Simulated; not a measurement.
**Sb2Se3 quintuple layer monolayer in a perpendicular field**

What dipole does a perpendicular field induce in the Sb2Se3 quintuple layer monolayer, and does the gap follow? A positive field points along +c.

Program: an electronic-structure code. Level of theory: plane-wave DFT, PBE-D3(BJ), built-in PAW. Results are calculated unless marked as measured.

## (1) Starting point

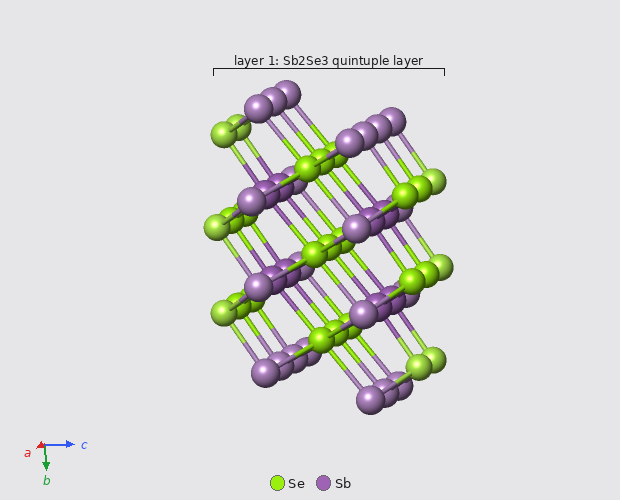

The starting structure, seen from the side, with the c axis across the page (selenium green, antimony purple). 2×2×1 cells are drawn. Some periodic images of atoms are drawn too.

The cell holds 5 atoms: 3 Se and 2 Sb. Cell: a = 4.070 Å, b = 4.070 Å, c = 45.400 Å, α = 90.0°, β = 90.0°, γ = 120.0°. Vacuum lies along c.

## (2) Relaxation

The starting cell is a guess, so the in-plane lattice and the atoms are relaxed first, with the slab cut off from its images along the normal.

File input.yaml:

```yaml
crystal:
  lattice:
    - [4.07, 0.0, 0.0]
    - [-2.035, 3.5247233934, 0.0]
    - [0.0, 0.0, 45.4000000022]
  atoms:
    - { symbol: Se, position: [0.3333333333, 0.6666666667, 0.4207048458] }
    - { symbol: Sb, position: [0.6666666667, 0.3333333333, 0.4570484581] }
    - { symbol: Se, position: [0.0, 0.0, 0.5] }
    - { symbol: Sb, position: [0.3333333333, 0.6666666667, 0.5429515419] }
    - { symbol: Se, position: [0.6666666667, 0.3333333333, 0.5792951542] }
  periodic: [true, true, false]
kpoints:
  mp_grid: { grid: [12, 12, 1] }
hamiltonian:
  xc: pbe
  dispersion: d3bj
scf:
  occupations: { method: fermi_dirac, width: 0.05 }
  convergence: { dr2_threshold: 1.0e-09 }
relax:
  f_tol: 0.004
  max_steps: 90
  cell: {}
output:
  write_potential: true
  write_density: true
  volumetric_format: npy
```

Command:

```
dft run input.yaml --threads 2 --pin off --max-ram 3072MiB --backend cpu --events-out ev --progress --plain --runs-dir out
```

Numbers of over 12 decimals in the logs are rounded to 6 here.

Log:

```text
Warning: relax.cell: scf.convergence.dr2_threshold = 1e-9 eV is looser than the 1.69010275792e-10 eV advised for a relaxation that steers and ends on the stress (1e-10 eV for each atom of the cell: 5, times the square of relax.cell.stress_2d_tol = 0.05 N/m over 17.2 Å (the atoms' height at the walk's start and 5 Å past either face), 2.907e-2 GPa, over a crystal's default 0.05). What an SCF threshold leaves in a stress goes as its square root, and in the free energy as the threshold itself, and one threshold admits the most on a small cell: [figures from the program's tests cut] Set scf.convergence.dr2_threshold to 1.69010275792e-10 eV or tighter. [rest of the remark cut]
Engine: dft, aarch64-unknown-linux-gnu
Pseudopotentials: kind: paw
Pseudopotential: Se, paw, valence charge 16, recommended cutoff 420 eV (normal), Se.paw
Pseudopotential: Sb, paw, valence charge 15, recommended cutoff 420 eV (normal), Sb.paw
Functional definition: PBE
  parameter kappa = 0.804
  parameter beta = 0.066725
  exchange = pbe_x(kappa = kappa, mu = beta*pi^2/3)
  correlation = pbe_c(beta = beta)
Crystal: 5 atoms, lattice volume = 651.291 Å³
Basis set: ecut = 420 eV, 12691 PW (Γ), exchange–correlation on 60×60×640 points (8 copies of the dense FFT grid, shifted against one another)
Bands: 47, of which v1, the nominal top of the filled ones, is band 39 counted from 1 (38 counted from 0)
Symmetry: 12 space group operations
Space group: P-3m1 (ITA 164), of the structure as read, at distance tolerance 8.7e-5 Å
k-points: 19 of 144
Non-local potential: Se, projectors of the file, l = 0: 2, l = 1: 2, l = 2: 3, l = 3: 1
Non-local potential: Sb, projectors of the file, l = 0: 2, l = 1: 2, l = 2: 2, l = 3: 2
PAW form: soft (Blöchl's): semilocal exchange-correlation on the pseudo side does not see the compensation charge
PAW one-centre angular grid: Se, 590 points (default); XC on 64 Gauss nodes
PAW one-centre angular grid: Sb, 590 points (default); XC on 64 Gauss nodes
Initial density: superposition of atomic densities (neutral atoms: chi_scale 0, normalization atom), corrected by the library's trained network
Initial wavefunctions: pseudopotential atomic-orbital guess
Functional: x = pbe(κ = 0.804, μ = 0.219515), c = pbe(β = 0.066725)
SCF iter   1: F=—  HF=-29378.967559 eV  |F-HF|=—  |Δ(HF+E_count)|=         —  Δρ=5.57e-4  dr2=3.85e-3  ethr=1.77e-3  ⟨swp⟩=17.6  Hψ=5273  notcnv=0  defer=7
preconditioner: auto → Resta (q_TF=auto, 1.915 Å⁻¹)  ε∞=1.8  [insulator: Δε(μ)=0.743 eV  Ē_g=8.746 eV  σ=0.050 eV  W_gap=1.00  n_scr=92 (ndim 8)  ℏωp=7.7 eV  f_vac=0.764  D(μ)=0.00/eV (n_scr^D=0)  ε∞_Penn≈1.8  vacuum switching on, ρ_ref=5.5e-3 e/Å³]
SCF iter   2: F=—  HF=-29378.965459 eV  |F-HF|=—  |Δ(HF+E_count)|=   2.10e-3  Δρ=4.53e-4  dr2=1.02e-2  ethr=4.93e-6  ⟨swp⟩=4.4  Hψ=2219  notcnv=0  defer=27
SCF iter   3: F=—  HF=-29378.964800 eV  |F-HF|=—  |Δ(HF+E_count)|=   6.59e-4  Δρ=2.79e-4  dr2=1.67e-3  ethr=4.93e-6  ⟨swp⟩=2.0  Hψ=1029  notcnv=0  defer=27
SCF iter   4: F=—  HF=-29378.964934 eV  |F-HF|=—  |Δ(HF+E_count)|=   1.33e-4  Δρ=9.90e-5  dr2=1.00e-4  ethr=2.14e-6  ⟨swp⟩=1.9  Hψ=958  notcnv=0  defer=27
SCF iter   5: F=—  HF=-29378.965024 eV  |F-HF|=—  |Δ(HF+E_count)|=   9.05e-5  Δρ=3.26e-5  dr2=9.50e-6  ethr=1.28e-7  ⟨swp⟩=3.2  Hψ=1380  notcnv=0  defer=27
SCF iter   6: F=—  HF=-29378.965027 eV  |F-HF|=—  |Δ(HF+E_count)|=   2.81e-6  Δρ=1.07e-5  dr2=1.70e-6  ethr=1.22e-8  ⟨swp⟩=3.4  Hψ=1570  notcnv=0  defer=27
SCF iter   7: F=—  HF=-29378.965068 eV  |F-HF|=—  |Δ(HF+E_count)|=   4.12e-5  Δρ=2.77e-6  dr2=1.20e-7  ethr=2.18e-9  ⟨swp⟩=2.6  Hψ=1482  notcnv=0  defer=27
SCF iter   8: F=—  HF=-29378.965068 eV  |F-HF|=—  |Δ(HF+E_count)|=   2.33e-7  Δρ=1.14e-6  dr2=1.07e-8  ethr=1.54e-10  ⟨swp⟩=3.1  Hψ=1554  notcnv=0  defer=27
SCF iter   9: F=-29378.965068 eV  HF=-29378.965068 eV  |F-HF|=2.99e-9  |Δ(HF+E_count)|=   4.32e-8  Δρ=3.87e-7  dr2=8.88e-10  ethr=1.28e-12  ⟨swp⟩=9.9  Hψ=7064  notcnv=0
SCF 1 converged in 9 iterations: F = -29378.965068 eV  dr2 = 8.88e-10
  greatest PAW one-centre occupation: 1.000 electrons in one spin orbital (limit 2), on the Se atom at site 4 (counted from 0), in its partial waves of l = 2
relax step   1: F+E_penalty+E_count = -29378.96506841 eV  Δ(F+E_penalty+E_count) = +0.000e0 eV  max|allowed force component| = 7.887e-1 eV/Å  Δτ_max = 0.0000 Å  P = -3.604 N/m  Ω = 651.291 Å³  fix = [c, alpha, beta]  reactions: c -0.000 N/m  (9 SCF iters, accepted)
Crystal: 5 atoms, lattice volume = 639.693 Å³
Basis set: ecut = 420 eV, 12547 PW (Γ), exchange–correlation on 60×60×640 points (8 copies of the dense FFT grid, shifted against one another)
Initial density: handed on by an earlier stage of this run
Initial wavefunctions: those handed on with the density
iter 1 solved again at ethr=9.35e-5 eV; its pass at ethr=3.10e-3 eV (dr2=7.29e-2 eV) is discarded
SCF iter   1: F=—  HF=-29379.099735 eV  |F-HF|=—  |Δ(HF+E_count)|=         —  Δρ=2.42e-3  dr2=7.48e-2  ethr=9.35e-5  ⟨swp⟩=3.3  Hψ=4725  notcnv=0
preconditioner: auto → Resta (q_TF=auto, 1.921 Å⁻¹)  ε∞=1.7  [insulator: Δε(μ)=0.485 eV  Ē_g=9.123 eV  σ=0.050 eV  W_gap=0.96  n_scr=80 (ndim 8)  ℏωp=7.8 eV  f_vac=0.773  D(μ)=0.02/eV (n_scr^D=0)  ε∞_Penn≈1.7  vacuum switching on, ρ_ref=6.0e-3 e/Å³]
SCF iter   2: F=—  HF=-29379.106112 eV  |F-HF|=—  |Δ(HF+E_count)|=   6.38e-3  Δρ=1.87e-3  dr2=1.46e-1  ethr=9.35e-5  ⟨swp⟩=4.4  Hψ=1522  notcnv=0
SCF iter   3: F=—  HF=-29379.091373 eV  |F-HF|=—  |Δ(HF+E_count)|=   1.47e-2  Δρ=1.11e-3  dr2=1.35e-2  ethr=9.35e-5  ⟨swp⟩=3.9  Hψ=1441  notcnv=0
SCF iter   4: F=—  HF=-29379.090201 eV  |F-HF|=—  |Δ(HF+E_count)|=   1.17e-3  Δρ=3.17e-4  dr2=4.87e-4  ethr=1.74e-5  ⟨swp⟩=2.2  Hψ=1247  notcnv=0  defer=2
SCF iter   5: F=—  HF=-29379.090266 eV  |F-HF|=—  |Δ(HF+E_count)|=   6.50e-5  Δρ=8.03e-5  dr2=3.36e-5  ethr=6.24e-7  ⟨swp⟩=2.8  Hψ=1323  notcnv=0  defer=2
SCF iter   6: F=—  HF=-29379.090261 eV  |F-HF|=—  |Δ(HF+E_count)|=   5.00e-6  Δρ=1.33e-5  dr2=1.07e-6  ethr=4.31e-8  ⟨swp⟩=3.0  Hψ=1653  notcnv=0  defer=2
SCF iter   7: F=—  HF=-29379.090301 eV  |F-HF|=—  |Δ(HF+E_count)|=   4.03e-5  Δρ=4.08e-6  dr2=1.29e-7  ethr=1.37e-9  ⟨swp⟩=3.1  Hψ=1656  notcnv=0  defer=3
SCF iter   8: F=—  HF=-29379.090301 eV  |F-HF|=—  |Δ(HF+E_count)|=   1.65e-7  Δρ=1.56e-6  dr2=1.95e-8  ethr=1.65e-10  ⟨swp⟩=2.9  Hψ=1316  notcnv=0  defer=3
SCF iter   9: F=—  HF=-29379.090301 eV  |F-HF|=—  |Δ(HF+E_count)|=   3.31e-8  Δρ=3.97e-7  dr2=1.61e-9  ethr=2.51e-11  ⟨swp⟩=3.9  Hψ=1886  notcnv=0  defer=3
[...]
SCF iter   3: F=—  HF=-29379.119218 eV  |F-HF|=—  |Δ(HF+E_count)|=   1.31e-2  Δρ=3.45e-4  dr2=3.35e-3  ethr=5.25e-5  ⟨swp⟩=3.5  Hψ=1335  notcnv=0
SCF iter   4: F=—  HF=-29379.118685 eV  |F-HF|=—  |Δ(HF+E_count)|=   5.33e-4  Δρ=9.75e-5  dr2=7.53e-5  ethr=4.30e-6  ⟨swp⟩=2.6  Hψ=1242  notcnv=0  defer=1
SCF iter   5: F=—  HF=-29379.118673 eV  |F-HF|=—  |Δ(HF+E_count)|=   1.26e-5  Δρ=3.97e-5  dr2=7.25e-6  ethr=9.65e-8  ⟨swp⟩=3.1  Hψ=1453  notcnv=0  defer=1
SCF iter   6: F=—  HF=-29379.118717 eV  |F-HF|=—  |Δ(HF+E_count)|=   4.45e-5  Δρ=7.12e-6  dr2=3.24e-7  ethr=9.30e-9  ⟨swp⟩=2.8  Hψ=1499  notcnv=0  defer=1
SCF iter   7: F=—  HF=-29379.118717 eV  |F-HF|=—  |Δ(HF+E_count)|=   3.23e-7  Δρ=1.65e-6  dr2=2.48e-8  ethr=4.16e-10  ⟨swp⟩=3.1  Hψ=1854  notcnv=0  defer=1
SCF iter   8: F=—  HF=-29379.118717 eV  |F-HF|=—  |Δ(HF+E_count)|=   2.44e-8  Δρ=6.45e-7  dr2=2.21e-9  ethr=3.19e-11  ⟨swp⟩=3.0  Hψ=1863  notcnv=0  defer=1
SCF iter   9: F=-29379.118717 eV  HF=-29379.118717 eV  |F-HF|=3.93e-10  |Δ(HF+E_count)|=   4.85e-9  Δρ=1.82e-7  dr2=2.02e-10  ethr=1.28e-12  ⟨swp⟩=11.1  Hψ=5734  notcnv=0
SCF 3 converged in 9 iterations: F = -29379.118717 eV  dr2 = 2.02e-10
  greatest PAW one-centre occupation: 1.000 electrons in one spin orbital (limit 2), on the Se atom at site 2 (counted from 0), in its partial waves of l = 2
relax step   3: F+E_penalty+E_count = -29379.11871744 eV  Δ(F+E_penalty+E_count) = -2.842e-2 eV  max|allowed force component| = 9.813e-3 eV/Å  Δτ_max = 0.0310 Å  P = -0.346 N/m  Ω = 636.205 Å³  energy of the carried Pulay correction = +3.947e-4 eV  fix = [c, alpha, beta]  reactions: c -0.000 N/m  (9 SCF iters, accepted)
[...]
relax step   4: F+E_penalty+E_count = -29379.11991666 eV  Δ(F+E_penalty+E_count) = -1.199e-3 eV  max|allowed force component| = 8.951e-3 eV/Å  Δτ_max = 0.0096 Å  P = -0.069 N/m  Ω = 632.346 Å³  energy of the carried Pulay correction = +4.971e-4 eV  fix = [c, alpha, beta]  reactions: c -0.000 N/m  (7 SCF iters, accepted)
[...]
relax step   5: F+E_penalty+E_count = -29379.11999211 eV  Δ(F+E_penalty+E_count) = -7.546e-5 eV  max|allowed force component| = 3.624e-4 eV/Å  Δτ_max = 0.0029 Å  P = -0.001 N/m  Ω = 631.409 Å³  energy of the carried Pulay correction = +5.221e-4 eV  fix = [c, alpha, beta]  reactions: c -0.000 N/m  (7 SCF iters, accepted)
Basis set: ecut = 420 eV, 12439 PW (Γ), exchange–correlation on 54×54×640 points (8 copies of the dense FFT grid, shifted against one another)
Initial wavefunctions: pseudopotential atomic-orbital guess (no wavefunctions were taken with the density)
iter 1 solved again at ethr=6.07e-7 eV; its pass at ethr=3.10e-3 eV (dr2=4.73e-4 eV) is discarded
SCF iter   1: F=—  HF=-29379.119361 eV  |F-HF|=—  |Δ(HF+E_count)|=         —  Δρ=1.11e-5  dr2=1.21e-7  ethr=6.07e-7  ⟨swp⟩=5.1  Hψ=8421  notcnv=0
eigensolver tolerance schedule: the retry pair's looser diagonalisation over-reported the residual by 3905.50 of it (diagonalisation noise at 3.25 of the residual, at the tolerance the schedule requests for it); recorded, not acted on — ethr = c·dr2/N_el stays at c = 1.0e-1
SCF iter   2: F=—  HF=-29379.119422 eV  |F-HF|=—  |Δ(HF+E_count)|=   6.05e-5  Δρ=6.03e-6  dr2=8.10e-8  ethr=1.55e-10  ⟨swp⟩=5.0  Hψ=2816  notcnv=0
SCF iter   3: F=—  HF=-29379.119422 eV  |F-HF|=—  |Δ(HF+E_count)|=   7.05e-8  Δρ=2.67e-6  dr2=5.20e-8  ethr=1.04e-10  ⟨swp⟩=3.6  Hψ=1584  notcnv=0
SCF iter   4: F=—  HF=-29379.119422 eV  |F-HF|=—  |Δ(HF+E_count)|=   2.19e-8  Δρ=1.54e-6  dr2=7.84e-8  ethr=6.67e-11  ⟨swp⟩=2.1  Hψ=1038  notcnv=0
SCF iter   5: F=—  HF=-29379.119422 eV  |F-HF|=—  |Δ(HF+E_count)|=   6.77e-9  Δρ=6.89e-7  dr2=4.35e-9  ethr=6.67e-11  ⟨swp⟩=1.7  Hψ=989  notcnv=0
SCF iter   6: F=-29379.119422 eV  HF=-29379.119422 eV  |F-HF|=1.24e-10  |Δ(HF+E_count)|=  8.37e-10  Δρ=1.35e-7  dr2=8.47e-11  ethr=1.28e-12  ⟨swp⟩=12.0  Hψ=6538  notcnv=0
SCF 6 converged in 6 iterations: F = -29379.119422 eV  dr2 = 8.47e-11
relax step   6: F+E_penalty+E_count = -29379.11942170 eV  Δ(F+E_penalty+E_count) = +5.704e-4 eV  max|allowed force component| = 2.739e-4 eV/Å  Δτ_max = 0.0000 Å  P = +0.002 N/m  Ω = 631.409 Å³  fix = [c, alpha, beta]  reactions: c +0.000 N/m  stress off target by 2.27e-3 N/m on what of the cell is left free  SCF on the basis re-selected at this cell (its energy is not comparable with the rows above)  (6 SCF iters)
basis re-selected at this cell: Δ(F+E_penalty+E_count) = +5.704e-4 eV, ΔP = +0.003 N/m vs the last step (what re-selecting the basis moved, of the pressure what is left beyond the Pulay correction that the steps carried, after the strain that the cell walked since its last selection, with what the two solves' SCF thresholds leave and, on support functions, any second-order correction that the steps lacked; it is no measure of the basis error at this ecutwfc). The dense FFT grid was sized anew with the basis: this SCF ran on 27×27×320 points, the steps before it on 30×30×320, so part of this shift can come from that change (see relax.cell in the input reference). [rest of the remark cut]
SCF converged after 6 iterations
Free energy (F): -29379.119422 eV
Harris-Foulkes:  -29379.119422 eV  (|F-HF|=1.24e-10)
Internal energy: -29379.119309 eV  (E = F + TS)
E sigma→0 (E₀):  -29379.119365 eV
Entropy (-TS):   -0.000113 eV (-0.023 meV/atom)
Fermi energy:    -5.033983 eV
--- Per-component energies (eV) ---
  E_band       = -2582.307985
  E_kinetic    = 766.685691
  E_local      = -343928.599935  (includes V_loc(G=0)·N_el)
  E_nonlocal   = -1064.597831
  E_hartree    = 171228.098041
  E_xc         = -589.271096
  E_vxc        = -486.324097  (∫ρ·V_xc dr)
  E_paw        = -14881.002532  (= ΣΔE_a)
  E_vpaw       = -325.664733  (= ΣTr[D̂ρ^β])
  E_aug_tail   = -0.001777  (compensation charges beyond the density's cutoff)
  E_ewald      = 159091.213877
  E_disp       = -1.643745  (pairwise vdW)
  E_smearing   = -0.000113  (= −TS)
  E_closure    = 0.000000  (closes the sum)
  Σ components = -29379.119422   (vs F -29379.119422, Δ=0.00e0)
--- Forces (eV/Å), atoms counted from 1 ---
  atom   1  Se    -0.00000000    -0.00000000     0.00027390
  atom   2  Sb     0.00000000     0.00000000    -0.00010286
  atom   3  Se     0.00000000     0.00000000     0.00000000
  atom   4  Sb     0.00000000    -0.00000000     0.00010286
  atom   5  Se    -0.00000000     0.00000000    -0.00027390
  max |Σ_I F_I| component: 9.25e-18 eV/Å
--- 2D stress c σ (N/m, compression-positive) ---
        0.002272      -0.000000      -0.000000
        0.000000       0.002272       0.000000
       -0.000000       0.000000       0.000000
  P = ½ c Tr σ = 0.0023 N/m
--- Band table (eV; the first three rows and the last of 19) ---
  k-point 0: bands = [... 35 lower, -6.5916, -6.5916, -6.4744, -5.7062, -4.8092, -3.8400, -3.8400, -2.9468, ... 4 higher]
  k-point 1: bands = [... 35 lower, -7.0391, -6.5301, -6.0334, -5.4384, -4.4173, -3.9625, -3.7210, -2.9530, ... 4 higher]
  k-point 2: bands = [... 35 lower, -7.2995, -6.5080, -5.9363, -5.5450, -4.1030, -3.4663, -3.3535, -2.8610, ... 4 higher]
  k-point 18: bands = [... 35 lower, -8.3296, -7.4047, -6.0370, -6.0370, -3.6416, -2.7085, -2.7085, -1.4552, ... 4 higher]
  the weakly bound empty levels are not read free of the cell's end (no_gap_told)
--- Relaxed structure (5 steps of the walk, 5 accepted, 1 SCFs on fresh bases) ---
  F+E_penalty+E_count = -29379.11942170 eV   max|allowed force component| = 2.739e-4 eV/Å   (the final SCF, on the basis selected at the relaxed cell)
  cell:  # Å, volume = 631.4086 Å³
    - [4.007394, 0, 0]
    - [-2.003697, 3.470505, 0]
    - [0, 0, 45.4000000022]
  atoms:
    - { symbol: Se, position: [0.333333, 0.666667, 0.424097] }
    - { symbol: Sb, position: [0.666667, 0.333333, 0.458563] }
    - { symbol: Se, position: [0, 0, 0.5] }
    - { symbol: Sb, position: [0.333333, 0.666667, 0.541437] }
    - { symbol: Se, position: [0.666667, 0.333333, 0.575903] }
```

Run time: 87 s. Hardware: 2 threads of Arm Neoverse V2, shared host; peak memory 1.1 GiB; 2.9 min of CPU time.

Step by step:

```
step  energy less that of the first step (eV)  largest force component (eV/Å)  volume (Å³)
   1                                   0.0000                          0.7887       651.29
   2                                  -0.1252                          0.5254       639.69
   3                                  -0.1536                          0.0098       636.20
   4                                  -0.1548                          0.0090       632.35
   5                                  -0.1549                          0.0004       631.41
  6*                                  -0.1544                          0.0003       631.41
```

Relaxation steps marked * repeat the geometry before them on a plane-wave basis chosen anew for their cell, so energy and pressure can jump there.

The run keeps the 12 symmetry operations that it works with, so distortions that break them were not tested.

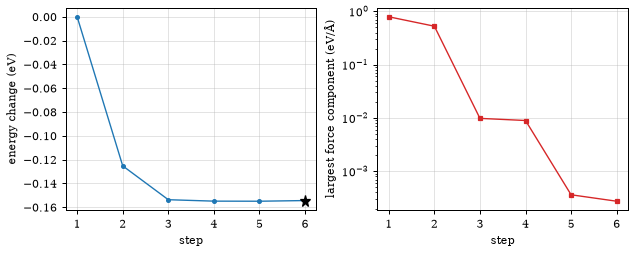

Energy and largest force along the relaxation. Stars mark steps on a basis chosen anew.

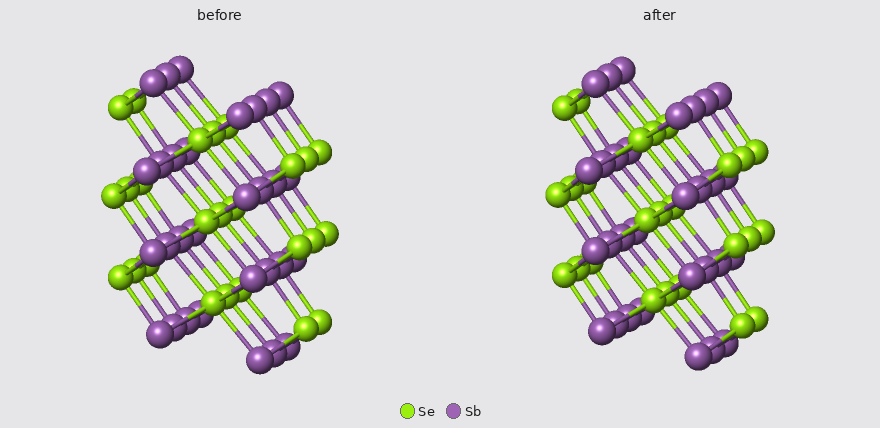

The structure before and after the relaxation, drawn at the same scale.

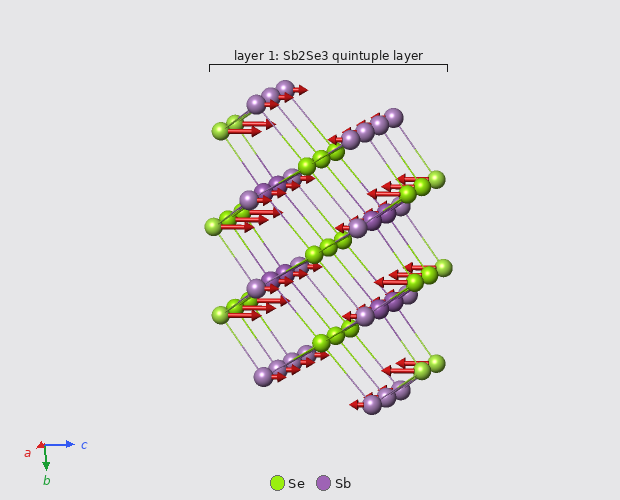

Displacements in the relaxation, exaggerated, measured against the changing cell; the longest in the cell stands for 0.15 Å. 2×2×1 cells are drawn. Some periodic images of atoms are drawn too.

```
cell as run  before  after  change
      a (Å)   4.070  4.007  -1.5 %
      b (Å)   4.070  4.007  -1.5 %
```

The atoms that moved most (Å, along periodic axes as changes of fractional coordinates times the final cell, across vacuum about the mean position):

```
atom     dx     dy      dz  length
 Se1  0.000  0.000   0.154   0.154
 Se5  0.000  0.000  -0.154   0.154
 Sb4  0.000  0.000  -0.069   0.069
 Sb2  0.000  0.000   0.069   0.069
```

Final coordinates:

```xyz
5
Lattice="4.0074 0.0000 0.0000 -2.0037 3.4705 0.0000 0.0000 0.0000 45.4000" Properties=species:S:1:pos:R:3
Se    0.0000    2.3137   19.2540
Sb    2.0037    1.1568   20.8187
Se    0.0000    0.0000   22.7000
Sb    0.0000    2.3137   24.5813
Se    2.0037    1.1568   26.1460
```

This step gave:

```yaml
energy_at_zero_smearing: -29379.1194 eV
```

The lattice constant a goes from 4.070 to 4.007 Å.

[end of part 1 of 2]

[Logs are printed without paths, hosts, clocks, repeated set-up lines and the standing remarks that a program may print on its own settings, such as how far it seeks lower states.]

[Hosts, paths, dates, database ids (printed as entryN), source tags and the programs' standing remarks are cut or masked in the printed files.]

[Maps of the electrostatic potential energy from the program leave out the sawtooth potential of an applied field or a dipole correction, so their vacuum need not be flat; planar profiles and work functions include it.]
